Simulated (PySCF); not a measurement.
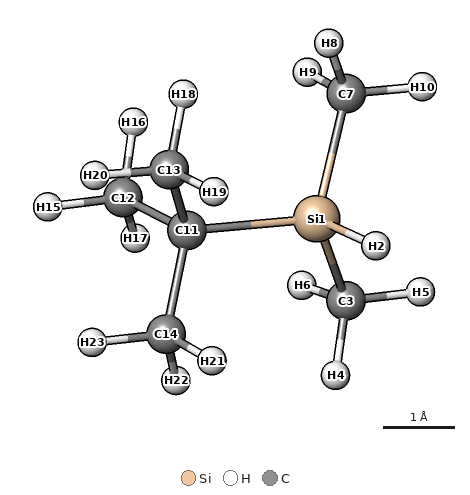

Fig. 1: The structure (ball-and-stick view, seen at a tilt; atoms are numbered from 1 in the order of the input). Bond lengths as drawn: C–C 1.53 Å, C–H 1.10 to 1.11 Å, C–Si 1.88 to 1.91 Å and H–Si 1.50 Å.

NMR shielding calculation, with input and output: C₆H₁₆Si

C₆H₁₆Si (SiHMe2(tBu)), SMILES [H][Si](C)(C)C(C)(C)C, computed with GIAO PBE0/pcSseg-1 NMR shielding, non-relativistic, gas phase (PySCF 2.14.0).

The geometry comes from this level: PBE0-D3(BJ)/def2-SVP. It belongs to a series of runs on one base structure; here: one ligand: Cl to tBu. Figures and captions count atoms from 1; the log counts them from 0 in places.

**Output**
```
coarse grid: 18064 points
cycle   1  E = -527.2057766029  dE =  1.990e-01  |g| = 5.478e-01  |ddm| = 3.947e+00
cycle   2  E = -527.1812750600  dE =  2.450e-02  |g| = 6.299e-01  |ddm| = 1.023e+00
cycle   3  E = -527.2858252860  dE = -1.046e-01  |g| = 4.463e-02  |ddm| = 5.870e-01
cycle   4  E = -527.2861706095  dE = -3.453e-04  |g| = 2.498e-02  |ddm| = 7.058e-02
cycle   5  E = -527.2863217925  dE = -1.512e-04  |g| = 4.105e-03  |ddm| = 2.571e-02
cycle   6  E = -527.2863260761  dE = -4.284e-06  |g| = 7.662e-04  |ddm| = 5.531e-03
final grid: 165128 points
cycle   7  E = -527.3288784465  dE = -4.947e-05  |g| = 1.012e-02  |ddm| = 3.678e-02
cycle   8  E = -527.3288667649  dE =  1.168e-05  |g| = 1.217e-02  |ddm| = 1.927e-02
cycle   9  E = -527.3289052131  dE = -3.845e-05  |g| = 7.697e-04  |ddm| = 1.095e-02
cycle  10  E = -527.3289053344  dE = -1.213e-07  |g| = 2.880e-04  |ddm| = 1.018e-03
cycle  11  E = -527.3289053544  dE = -1.999e-08  |g| = 3.719e-05  |ddm| = 2.586e-04
cycle  12  E = -527.3289053547  dE = -2.970e-10  |g| = 1.472e-05  |ddm| = 5.988e-05
```

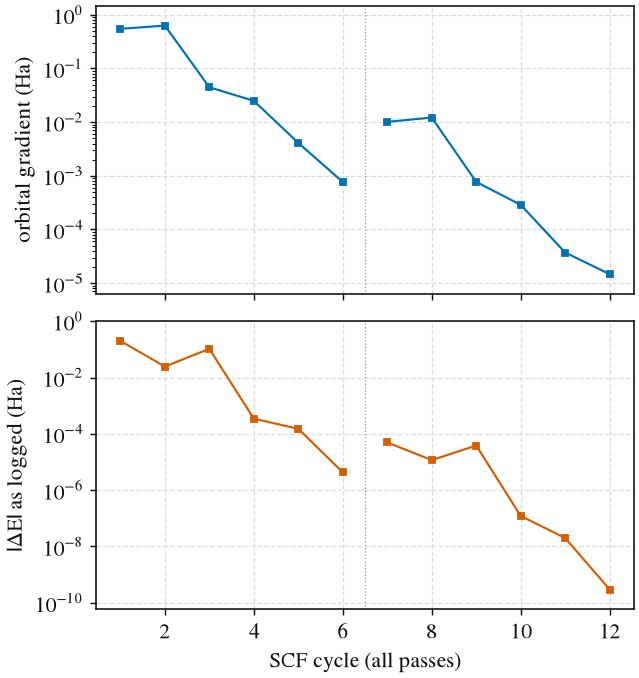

Fig. 2: Convergence of the self-consistent field: orbital gradient and size of the energy change against the SCF cycle. The dotted line marks the change from a coarse to the final integration grid. The first 6 cycles use a coarse grid, the final grid takes over at cycle 7, and the field converges after 12 cycles in all.

```
converged SCF energy = -527.3289053547

GIAO shielding tensors (ppm)
atom      isotropic    diamagn.    paramagn.     s11        s22        s33       span
  0 Si     353.625     882.681    -529.056    324.699    347.365    388.810     64.111
  1 H       27.326      31.650      -4.324     24.551     25.537     31.892      7.341
  2 C      190.977     255.277     -64.300    187.974    190.125    194.831      6.858
  3 H       31.075      31.562      -0.488     25.670     29.616     37.939     12.269
  4 H       31.267      29.750       1.517     26.372     28.355     39.073     12.701
  5 H       31.255      32.302      -1.047     26.793     29.908     37.065     10.272
  6 C      190.926     255.296     -64.370    188.002    190.313    194.463      6.461
  7 H       31.072      31.729      -0.657     25.597     29.784     37.835     12.238
  8 H       31.286      32.195      -0.910     26.939     29.770     37.148     10.209
  9 H       31.243      29.714       1.530     26.437     28.150     39.143     12.706
 10 C      167.726     248.972     -81.246    161.741    169.972    171.465      9.724
 11 C      158.561     249.408     -90.847    144.610    146.209    184.863     40.253
 12 C      155.892     248.277     -92.385    140.073    142.642    184.961     44.887
 13 C      155.931     248.535     -92.604    140.392    143.156    184.244     43.852
 14 H       30.566      31.800      -1.234     26.876     27.964     36.858      9.982
 15 H       30.401      32.773      -2.372     25.775     29.169     36.260     10.485
 16 H       30.343      32.753      -2.411     25.629     29.222     36.177     10.549
 17 H       30.215      32.014      -1.799     25.252     29.276     36.116     10.864
 18 H       30.276      31.355      -1.078     26.297     27.637     36.895     10.598
 19 H       30.489      31.191      -0.703     26.772     27.838     36.856     10.084
 20 H       30.273      31.472      -1.199     26.298     27.675     36.846     10.548
 21 H       30.252      32.227      -1.975     25.322     29.398     36.036     10.714
 22 H       30.514      31.313      -0.798     26.761     27.903     36.879     10.118
```

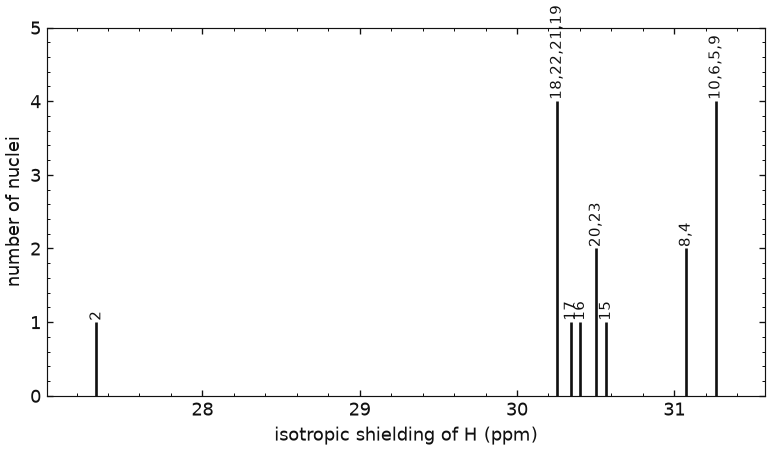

Fig. 3: Isotropic shieldings of the hydrogen nuclei in this fixed geometry, labelled by atom number; shielding grows to the right, so chemical shift grows to the left. The least shielded is H2 (27.3 ppm), the most shielded H9 (31.3 ppm).

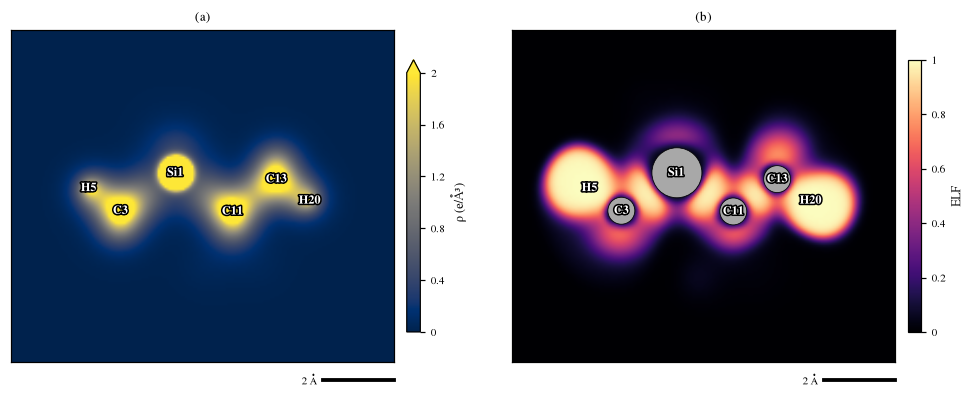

Fig. 4: (a) electron density; (b) electron localisation function on the plane of atoms C3, Si1 and C11. Grey discs, where drawn, cover atomic cores. Atoms in the plane: Si, C and H.

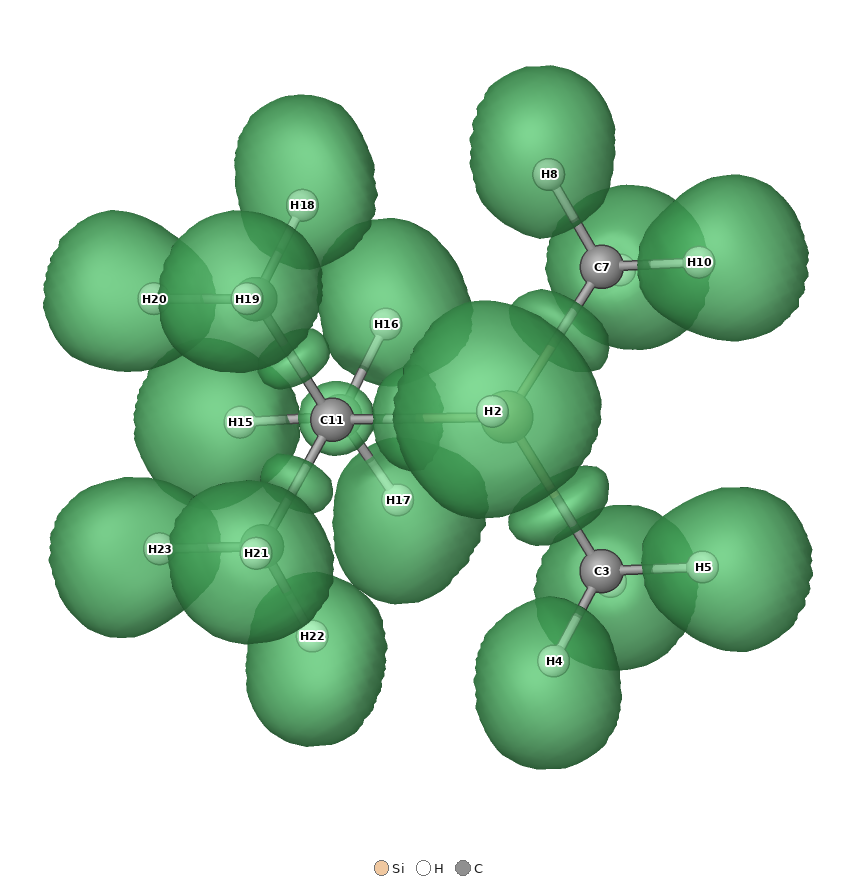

Fig. 5: Isosurface of the ELF at 0.85 (green), seen face on. Core shells and regions of very low density are left out. Values along some short contacts: C–C (1.53 Å): the ELF peaks at about 0.95 between the atoms (a shared electron pair). C–Si (1.88 Å): the ELF peaks at about 0.95 between the atoms (a shared electron pair).

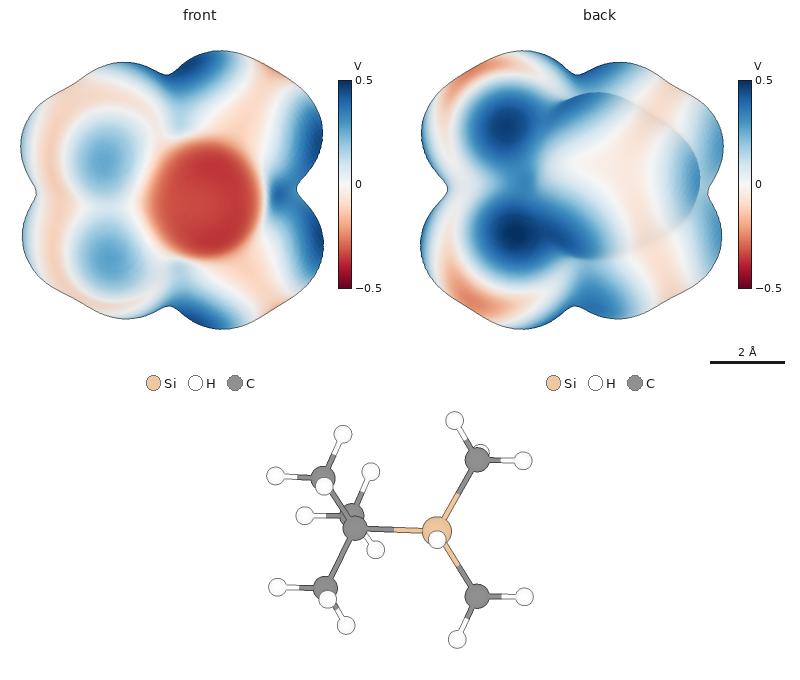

Fig. 6: The molecular electrostatic potential painted on the density surface at 0.001 e/bohr³, seen face on and from behind; red is negative and blue positive. The bare structure is drawn below in the same view. Its dipole moment is 0.52 D.

The run was set up as follows.

**Input**
```
{"job": {"kind": "nmr", "xc": "PBE0", "basis": "pcSseg-1"}, "charge": 0, "multiplicity": 1}
Si     0.497726     0.812600     0.617894
H      0.555972     0.729361     2.117216
C      2.257306     0.871597    -0.052239
H      2.851257     0.006528     0.279027
H      2.768673     1.783247     0.294978
H      2.260770     0.886970    -1.153880
C     -0.411299     2.389698     0.133494
H     -1.452446     2.385565     0.490879
H     -0.426308     2.520030    -0.960240
H      0.087371     3.270176     0.568279
C     -0.428484    -0.742142    -0.004029
C     -0.602313    -0.671688    -1.523609
C     -1.801093    -0.810638     0.670253
C      0.383440    -1.986766     0.365102
H     -1.097604    -1.584991    -1.899629
H     -1.224365     0.185693    -1.826851
H      0.363920    -0.587579    -2.047239
H     -2.423918     0.066360     0.430438
H     -1.714851    -0.870188     1.767212
H     -2.355367    -1.704946     0.332500
H      0.545901    -2.060923     1.452998
H      1.370907    -1.995997    -0.123025
H     -0.147934    -2.902315     0.048702
```

The first line tells a small driver script what to run in PySCF; the rest is the geometry in Å.

Launch command:
```bash
OMP_NUM_THREADS=2 python <driver script> task.json out
```

**Key numbers**

```json
{"quantity": "outcome", "value": "converged"}
{"quantity": "total energy", "value": "−527.328905 hartree"}
{"quantity": "HOMO", "value": "−7.52 eV"}
{"quantity": "LUMO", "value": "1.13 eV"}
{"quantity": "dipole moment", "value": "0.52 D"}
{"quantity": "isotropic shielding, Si", "value": "353.6 ppm"}
{"quantity": "isotropic shielding, H", "value": "27.3 to 31.3 ppm"}
{"quantity": "isotropic shielding, C", "value": "155.9 to 191.0 ppm"}
{"quantity": "hardware", "value": "2 CPU threads, shared host"}
{"quantity": "wall time", "value": "20 s (CPU time 51 s)"}
{"quantity": "peak memory", "value": "1.7 GiB"}
```

Hardware used: 2 threads of Intel Xeon 6975P-C. The machine was shared with other jobs.
